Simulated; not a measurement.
# Run report: MoTe2, geometry relaxation (part 1 of 2)

- system: MoTe2 (slab, 6 atoms in the cell)
- method: DFT PBE+D3(BJ), scalar-relativistic, plane waves, PAW, PAW set soft_1, no spin polarisation

The input holds or restrains some coordinates. Forces given for the steps count only the free coordinates. Figures and captions count atoms from 1; the log counts them from 0 in places.

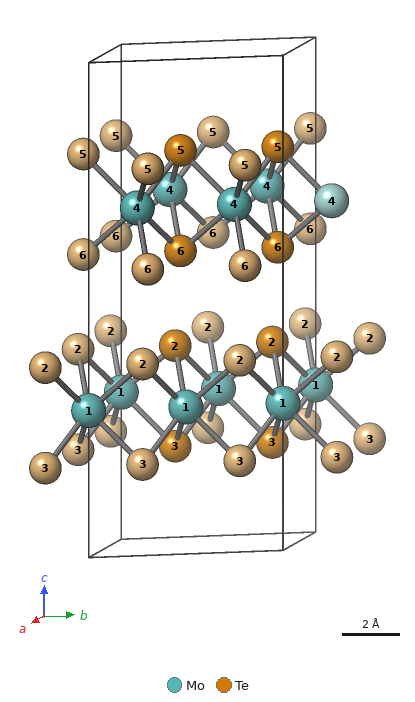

**Figure 1.** The starting structure (ball-and-stick view of the 1 × 2 repeat of the cell, with the vacuum cut short, seen slightly off an axis; neighbours outside the cell are drawn fainter; atoms are numbered from 1 in the order of the input). An atom can appear more than once, as a periodic image. Near neighbours in the periodic cell (some may lie outside the picture): Mo has 6 Te at 2.72 Å; Te has 3 Mo at 2.72 Å.

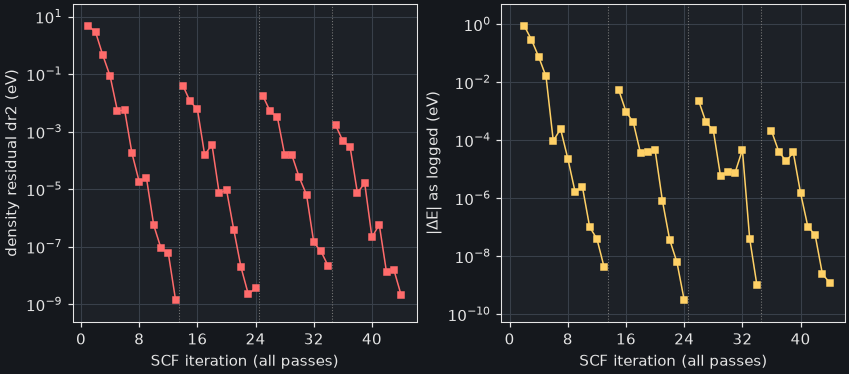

**Figure 2.** Convergence of the self-consistent field: density residual dr2 and size of the energy change against the SCF iteration. The dotted lines part the SCF passes of the relaxation: geometry steps, rejected trials and re-solves on a re-selected basis. The passes take 13, 11, 10 and 10 iterations.

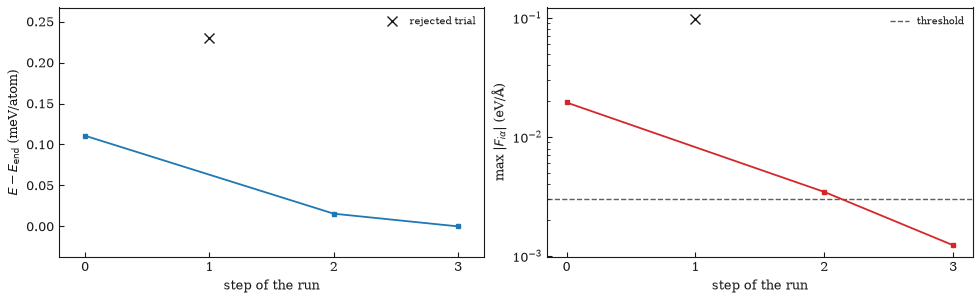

**Figure 3.** Progress of the restrained relaxation, step by step (the first geometry is step 0 here and step 1 in the log).

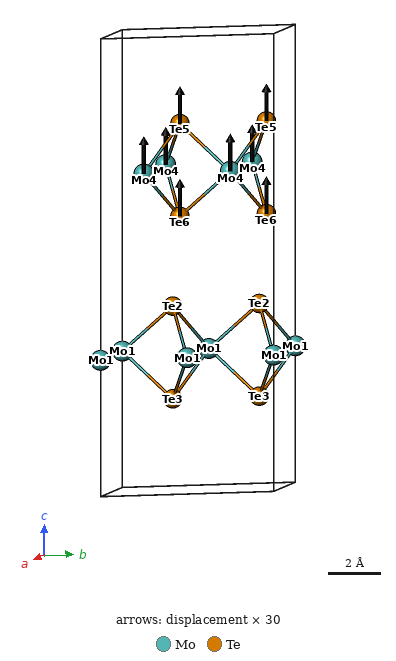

**Figure 4.** The starting structure with the displacements as black arrows, magnified 30 times (ball-and-stick view of the 1 × 2 repeat of the cell, with the vacuum cut short, seen slightly off an axis). The energy falls by 0.1 meV per atom in 3 geometry steps. Largest force component: 0.019 eV/Å at the start, 0.0012 eV/Å at the end. The line search rejected the trial step at point 1 (counted from 0) and went back. The largest moves, 0.049 Å, are those of Mo4, Te5 and Te6. Largest moves by element: Mo 0.049 Å, Te 0.049 Å. The lattice vectors keep their values. (Atoms are counted from 1 in the order of the input.)

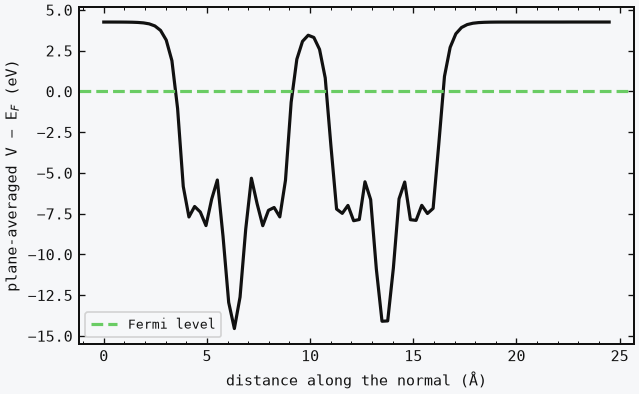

**Figure 5.** Plane average of the electrostatic potential energy of an electron across the cell, from the Fermi level. The vacuum level lies 4.26 eV above the Fermi level.

The input that produced these results follows, with the program's output.

The input
```yaml
crystal:
  lattice:
    - [3.5045966527, 0.0, 0.0]
    - [-1.7522983263, 3.0350697312, 0.0]
    - [0.0, 0.0, 24.7664286208]
  atoms:
    - { symbol: Mo, position: [0.0, 0.0, 0.2550143948] }
    - { symbol: Te, position: [0.3333333333, 0.6666666667, 0.3283319606] }
    - { symbol: Te, position: [0.3333333333, 0.6666666667, 0.1816975741] }
    - { symbol: Mo, position: [1.0, 1.5, 0.5479428237] }
    - { symbol: Te, position: [0.6666666667, 0.8333333333, 0.6212586564] }
    - { symbol: Te, position: [0.6666666667, 0.8333333333, 0.474630573] }
basis:
  ecutwfc: 420
kpoints:
  mp_grid: { grid: [9, 9, 1] }
hamiltonian:
  xc: pbe
  pseudopotentials: { kind: paw, paw: { folder: soft_1 } }
  dispersion: d3bj
scf:
  occupations: { method: gaussian, width: 0.05 }
output:
  forces: true
  eigenvalues: true
relax:
  adjacent_minimum: "off"
  f_tol: 0.003
  max_steps: 20
  constraints: [{ site: 2 }, { sites: [0, 1, 3, 4, 5], fix: xy }]
efield:
  axis: 3
  dipole_correction: true
  ramp_width: 0.04
```

Run as:
```bash
dft run input.yaml --threads 2 --pin off --max-ram 6144MiB --backend cpu --events-out ev --progress --plain --runs-dir out
```

The program's output
```
Engine: dft, aarch64-unknown-linux-gnu
Pseudopotentials: kind: paw
Pseudopotential: Mo, paw, valence charge 14, recommended cutoff 420 eV (normal), [file]
Pseudopotential: Te, paw, valence charge 16, recommended cutoff 420 eV (normal), [file]
Functional definition: PBE
  parameter kappa = 0.804
  parameter beta = 0.06672455060314922
  exchange = pbe_x(kappa = kappa, mu = beta*pi^2/3)
  correlation = pbe_c(beta = beta)
Crystal: 6 atoms, lattice volume = 263.433 Å³
Basis set: ecut = 420 eV, 5141 PW (Γ), exchange–correlation on 48×48×360 points (8 copies of the dense FFT grid, shifted against one another)
Bands: 56, of which v1, the nominal top of the filled ones, is band 46 counted from 1 (45 counted from 0)
Symmetry: 2 space group operations
Space group: Cm (ITA 8), of the structure as read, at distance tolerance 6.4e-5 Å
k-points: 25 of 81 (time reversal used)
Non-local potential: Mo, projectors of the file, l = 0: 3, l = 1: 2, l = 2: 2, l = 3: 1
Non-local potential: Te, projectors of the file, l = 0: 2, l = 1: 2, l = 2: 2, l = 3: 1
PAW form: soft (Blöchl's): semilocal exchange-correlation on the pseudo side does not see the compensation charge
PAW one-centre angular grid: Mo, 590 points (default); XC on 64 Gauss nodes
PAW one-centre angular grid: Te, 590 points (default); XC on 64 Gauss nodes
Initial density: superposition of atomic densities (neutral atoms: chi_scale 0, normalization atom)
Initial wavefunctions: pseudopotential atomic-orbital guess
Functional: x = pbe(κ = 0.804, μ = 0.2195149727645171), c = pbe(β = 0.06672455060314922)
SCF iter   1: F=—  HF=-37837.844056 eV  |F-HF|=—  |Δ(HF+E_count)|=         —  Δρ=3.68e-2  dr2=4.84e0  ethr=3.10e-3  p=0.000 e·Å  D=4.10e-8 V/Å  ΔV_dip=-0.00 eV  dr2_dipole=2.70e-8  V_vac-E_F(+/−)=4.98/4.98 eV  ⟨swp⟩=11.2  Hψ=6514  notcnv=0
efield: sawtooth ramp at fractional position 0.8815 (placed from the atoms, in the widest stretch of the axis that holds none; the zero of the levels goes with the place), width 0.0400; the density the first Hamiltonian is built on has a dipole p = 0.000 e·Å; the dipole correction subtracts the counter field D = 4.10e-8 V/Å, which shifts the + side's vacuum level by -0.00 eV against the − side's; the planar-averaged density in the ramp window peaks in size at 2.9e-7 e/Å³
preconditioner: auto → Resta (q_TF=auto, 2.290 Å⁻¹)  ε∞=4.2  [insulator: Δε(μ)=1.174 eV  Ē_g=7.688 eV  σ=0.050 eV  W_gap=1.00  n_scr=60 (ndim 8)  ℏωp=13.7 eV  f_vac=0.415  D(μ)=0.00/eV (n_scr^D=0)  ε∞_Penn≈4.2  vacuum switching on, ρ_ref=4.3e-3 e/Å³]
SCF iter   2: F=—  HF=-37836.958492 eV  |F-HF|=—  |Δ(HF+E_count)|=   8.86e-1  Δρ=1.64e-2  dr2=2.90e0  ethr=3.10e-3  p=0.000 e·Å  D=3.09e-5 V/Å  ΔV_dip=-0.00 eV  dr2_dipole=7.19e-8  V_vac-E_F(+/−)=5.37/5.37 eV  ⟨swp⟩=3.0  Hψ=2570  notcnv=0  defer=74
SCF iter   3: F=—  HF=-37836.665322 eV  |F-HF|=—  |Δ(HF+E_count)|=   2.93e-1  Δρ=1.20e-2  dr2=4.53e-1  ethr=3.10e-3  p=0.000 e·Å  D=3.73e-6 V/Å  ΔV_dip=-0.00 eV  dr2_dipole=1.93e-10  V_vac-E_F(+/−)=4.59/4.59 eV  ⟨swp⟩=2.8  Hψ=1812  notcnv=0  defer=74
SCF iter   4: F=—  HF=-37836.591237 eV  |F-HF|=—  |Δ(HF+E_count)|=   7.41e-2  Δρ=5.09e-3  dr2=8.54e-2  ethr=4.93e-4  p=-0.000 e·Å  D=-8.67e-6 V/Å  ΔV_dip=0.00 eV  dr2_dipole=2.57e-8  V_vac-E_F(+/−)=4.50/4.50 eV  ⟨swp⟩=2.0  Hψ=1890  notcnv=0  defer=74
SCF iter   5: F=—  HF=-37836.575470 eV  |F-HF|=—  |Δ(HF+E_count)|=   1.58e-2  Δρ=1.02e-3  dr2=5.41e-3  ethr=9.28e-5  p=0.000 e·Å  D=3.50e-5 V/Å  ΔV_dip=-0.00 eV  dr2_dipole=1.95e-7  V_vac-E_F(+/−)=4.34/4.35 eV  ⟨swp⟩=2.0  Hψ=1896  notcnv=0  defer=74
SCF iter   6: F=—  HF=-37836.575375 eV  |F-HF|=—  |Δ(HF+E_count)|=   9.50e-5  Δρ=4.10e-4  dr2=5.53e-3  ethr=5.88e-6  p=-0.000 e·Å  D=-5.72e-5 V/Å  ΔV_dip=0.00 eV  dr2_dipole=8.30e-7  V_vac-E_F(+/−)=4.33/4.33 eV  ⟨swp⟩=2.2  Hψ=1753  notcnv=0  defer=74
SCF iter   7: F=—  HF=-37836.575130 eV  |F-HF|=—  |Δ(HF+E_count)|=   2.45e-4  Δρ=1.64e-4  dr2=1.80e-4  ethr=5.88e-6  p=0.000 e·Å  D=1.87e-5 V/Å  ΔV_dip=-0.00 eV  dr2_dipole=3.46e-8  V_vac-E_F(+/−)=4.28/4.29 eV  ⟨swp⟩=2.0  Hψ=1481  notcnv=0  defer=74
SCF iter   8: F=—  HF=-37836.575153 eV  |F-HF|=—  |Δ(HF+E_count)|=   2.31e-5  Δρ=5.30e-5  dr2=1.81e-5  ethr=1.96e-7  p=-0.000 e·Å  D=-5.88e-5 V/Å  ΔV_dip=0.00 eV  dr2_dipole=8.04e-7  V_vac-E_F(+/−)=4.27/4.27 eV  ⟨swp⟩=3.3  Hψ=2839  notcnv=0  defer=74
SCF iter   9: F=—  HF=-37836.575154 eV  |F-HF|=—  |Δ(HF+E_count)|=   1.66e-6  Δρ=4.98e-5  dr2=2.42e-5  ethr=1.97e-8  p=0.000 e·Å  D=1.35e-4 V/Å  ΔV_dip=-0.00 eV  dr2_dipole=3.35e-6  V_vac-E_F(+/−)=4.26/4.27 eV  ⟨swp⟩=2.2  Hψ=1930  notcnv=0  defer=74
SCF iter  10: F=—  HF=-37836.575152 eV  |F-HF|=—  |Δ(HF+E_count)|=   2.49e-6  Δρ=1.11e-5  dr2=5.56e-7  ethr=1.97e-8  p=-0.000 e·Å  D=-4.44e-6 V/Å  ΔV_dip=0.00 eV  dr2_dipole=1.89e-8  V_vac-E_F(+/−)=4.26/4.26 eV  ⟨swp⟩=2.0  Hψ=1492  notcnv=0  defer=74
iter 11 did not close the SCF: its close was put off until two iterations running show no level that it waits for move by more than its bar (scf_convergence_deferred on its scf_iter line)
SCF iter  11: F=-37836.575152 eV  HF=-37836.575152 eV  |F-HF|=7.39e-9  |Δ(HF+E_count)|=   1.02e-7  Δρ=4.41e-6  dr2=8.81e-8  ethr=2.45e-10  p=0.000 e·Å  D=4.22e-6 V/Å  ΔV_dip=-0.00 eV  dr2_dipole=4.68e-10  V_vac-E_F(+/−)=4.26/4.26 eV  ⟨swp⟩=14.8  Hψ=6600  notcnv=0
iter 12 did not close the SCF: its close was put off until two iterations running show no level that it waits for move by more than its bar (scf_convergence_deferred on its scf_iter line)
SCF iter  12: F=-37836.575152 eV  HF=-37836.575152 eV  |F-HF|=5.14e-8  |Δ(HF+E_count)|=   3.94e-8  Δρ=2.40e-6  dr2=6.01e-8  ethr=9.58e-11  p=0.000 e·Å  D=6.64e-6 V/Å  ΔV_dip=-0.00 eV  dr2_dipole=2.10e-10  V_vac-E_F(+/−)=4.26/4.26 eV  ⟨swp⟩=2.6  Hψ=4432  notcnv=0
SCF iter  13: F=-37836.575152 eV  HF=-37836.575152 eV  |F-HF|=1.75e-10  |Δ(HF+E_count)|=   4.10e-9  Δρ=5.65e-7  dr2=1.40e-9  ethr=6.53e-11  p=0.000 e·Å  D=4.79e-6 V/Å  ΔV_dip=-0.00 eV  dr2_dipole=8.88e-11  V_vac-E_F(+/−)=4.26/4.26 eV  ⟨swp⟩=2.7  Hψ=4186  notcnv=0
SCF 1 converged in 13 iterations: F = -37836.575152 eV  dr2 = 1.40e-9
  greatest PAW one-centre occupation: 0.999 electrons in one spin orbital (limit 2), on the Mo atom at site 3 (counted from 0), in its partial waves of l = 0
relax step   1: F+E_penalty+E_count = -37836.57515192 eV  Δ(F+E_penalty+E_count) = +0.000e0 eV  max|allowed force component| = 1.949e-2 eV/Å  Δτ_max = 0.0000 Å  (13 SCF iters, dr2 threshold 2.25e-7 eV, accepted)
Initial density: handed on by an earlier stage of this run
Initial wavefunctions: those handed on with the density
iter 1 solved again at ethr=4.50e-5 eV; its pass at ethr=3.10e-3 eV (dr2=4.14e-2 eV) is discarded
SCF iter   1: F=—  HF=-37836.581162 eV  |F-HF|=—  |Δ(HF+E_count)|=         —  Δρ=4.25e-3  dr2=4.05e-2  ethr=4.50e-5  p=0.000 e·Å  D=4.95e-6 V/Å  ΔV_dip=-0.00 eV  dr2_dipole=1.17e-3  V_vac-E_F(+/−)=4.25/4.25 eV  ⟨swp⟩=2.0  Hψ=4936  notcnv=0  defer=74
efield: sawtooth ramp at fractional position 0.8815 (handed on by an earlier solve), width 0.0400; the density the first Hamiltonian is built on has a dipole p = 0.000 e·Å; the dipole correction subtracts the counter field D = 4.95e-6 V/Å, which shifts the + side's vacuum level by -0.00 eV against the − side's; the planar-averaged density in the ramp window peaks in size at 1.2e-6 e/Å³
preconditioner: auto → Resta (q_TF=auto, 2.290 Å⁻¹)  ε∞=4.5  [insulator: Δε(μ)=1.123 eV  Ē_g=7.320 eV  σ=0.050 eV  W_gap=1.00  n_scr=60 (ndim 8)  ℏωp=13.7 eV  f_vac=0.420  D(μ)=0.00/eV (n_scr^D=0)  ε∞_Penn≈4.5  vacuum switching on, ρ_ref=3.9e-3 e/Å³]
SCF iter   2: F=—  HF=-37836.575766 eV  |F-HF|=—  |Δ(HF+E_count)|=   5.40e-3  Δρ=2.25e-3  dr2=1.13e-2  ethr=4.40e-5  p=-0.006 e·Å  D=-4.31e-3 V/Å  ΔV_dip=0.11 eV  dr2_dipole=7.87e-4  V_vac-E_F(+/−)=4.34/4.24 eV  ⟨swp⟩=2.0  Hψ=1540  notcnv=0  defer=74
SCF iter   3: F=—  HF=-37836.574804 eV  |F-HF|=—  |Δ(HF+E_count)|=   9.62e-4  Δρ=1.16e-3  dr2=6.01e-3  ethr=1.22e-5  p=0.001 e·Å  D=6.21e-4 V/Å  ΔV_dip=-0.02 eV  dr2_dipole=6.31e-4  V_vac-E_F(+/−)=4.25/4.26 eV  ⟨swp⟩=2.0  Hψ=1910  notcnv=0  defer=74
SCF iter   4: F=—  HF=-37836.574393 eV  |F-HF|=—  |Δ(HF+E_count)|=   4.12e-4  Δρ=1.82e-4  dr2=1.56e-4  ethr=6.54e-6  p=-0.001 e·Å  D=-8.40e-4 V/Å  ΔV_dip=0.02 eV  dr2_dipole=1.78e-5  V_vac-E_F(+/−)=4.28/4.26 eV  ⟨swp⟩=2.0  Hψ=1459  notcnv=0  defer=74
SCF iter   5: F=—  HF=-37836.574428 eV  |F-HF|=—  |Δ(HF+E_count)|=   3.51e-5  Δρ=1.91e-4  dr2=3.59e-4  ethr=1.70e-7  p=-0.000 e·Å  D=-1.69e-4 V/Å  ΔV_dip=0.00 eV  dr2_dipole=3.51e-8  V_vac-E_F(+/−)=4.27/4.26 eV  ⟨swp⟩=2.4  Hψ=1967  notcnv=0  defer=74
SCF iter   6: F=—  HF=-37836.574390 eV  |F-HF|=—  |Δ(HF+E_count)|=   3.80e-5  Δρ=3.10e-5  dr2=7.21e-6  ethr=1.70e-7  p=-0.000 e·Å  D=-5.37e-5 V/Å  ΔV_dip=0.00 eV  dr2_dipole=1.96e-7  V_vac-E_F(+/−)=4.26/4.26 eV  ⟨swp⟩=2.0  Hψ=1602  notcnv=0  defer=74
SCF iter   7: F=—  HF=-37836.574435 eV  |F-HF|=—  |Δ(HF+E_count)|=   4.52e-5  Δρ=2.15e-5  dr2=9.62e-6  ethr=7.83e-9  p=-0.000 e·Å  D=-1.33e-4 V/Å  ΔV_dip=0.00 eV  dr2_dipole=4.64e-6  V_vac-E_F(+/−)=4.26/4.26 eV  ⟨swp⟩=2.5  Hψ=1809  notcnv=0  defer=74
SCF iter   8: F=—  HF=-37836.574434 eV  |F-HF|=—  |Δ(HF+E_count)|=   8.26e-7  Δρ=5.10e-6  dr2=3.92e-7  ethr=7.83e-9  p=0.000 e·Å  D=8.18e-5 V/Å  ΔV_dip=-0.00 eV  dr2_dipole=2.16e-8  V_vac-E_F(+/−)=4.26/4.26 eV  ⟨swp⟩=2.0  Hψ=1558  notcnv=0  defer=74
iter 9 did not close the SCF: its close was put off until two iterations running show no level that it waits for move by more than its bar (scf_convergence_deferred on its scf_iter line)
SCF iter   9: F=-37836.574434 eV  HF=-37836.574434 eV  |F-HF|=4.22e-9  |Δ(HF+E_count)|=   3.72e-8  Δρ=1.44e-6  dr2=1.91e-8  ethr=2.58e-11  p=0.000 e·Å  D=9.90e-5 V/Å  ΔV_dip=-0.00 eV  dr2_dipole=1.89e-14  V_vac-E_F(+/−)=4.26/4.26 eV  ⟨swp⟩=13.1  Hψ=7017  notcnv=0
iter 10 did not close the SCF: its close was put off until two iterations running show no level that it waits for move by more than its bar (scf_convergence_deferred on its scf_iter line)
SCF iter  10: F=-37836.574434 eV  HF=-37836.574434 eV  |F-HF|=1.56e-9  |Δ(HF+E_count)|=   6.18e-9  Δρ=5.90e-7  dr2=2.24e-9  ethr=2.08e-11  p=0.000 e·Å  D=1.10e-4 V/Å  ΔV_dip=-0.00 eV  dr2_dipole=5.36e-11  V_vac-E_F(+/−)=4.26/4.26 eV  ⟨swp⟩=3.2  Hψ=4976  notcnv=0
SCF iter  11: F=-37836.574434 eV  HF=-37836.574434 eV  |F-HF|=3.36e-9  |Δ(HF+E_count)|=  3.06e-10  Δρ=6.72e-7  dr2=3.69e-9  ethr=2.43e-12  p=0.000 e·Å  D=1.12e-4 V/Å  ΔV_dip=-0.00 eV  dr2_dipole=5.70e-12  V_vac-E_F(+/−)=4.26/4.26 eV  ⟨swp⟩=2.5  Hψ=4396  notcnv=0
SCF 2 converged in 11 iterations: F = -37836.574434 eV  dr2 = 3.69e-9
  greatest PAW one-centre occupation: 0.999 electrons in one spin orbital (limit 2), on the Mo atom at site 0 (counted from 0), in its partial waves of l = 0
relax step   2: F+E_penalty+E_count = -37836.57443415 eV  Δ(F+E_penalty+E_count) = +7.178e-4 eV  max|allowed force component| = 9.824e-2 eV/Å  Δτ_max = 0.0919 Å  (11 SCF iters, dr2 threshold 2.37e-8 eV, rejected (line search))
```
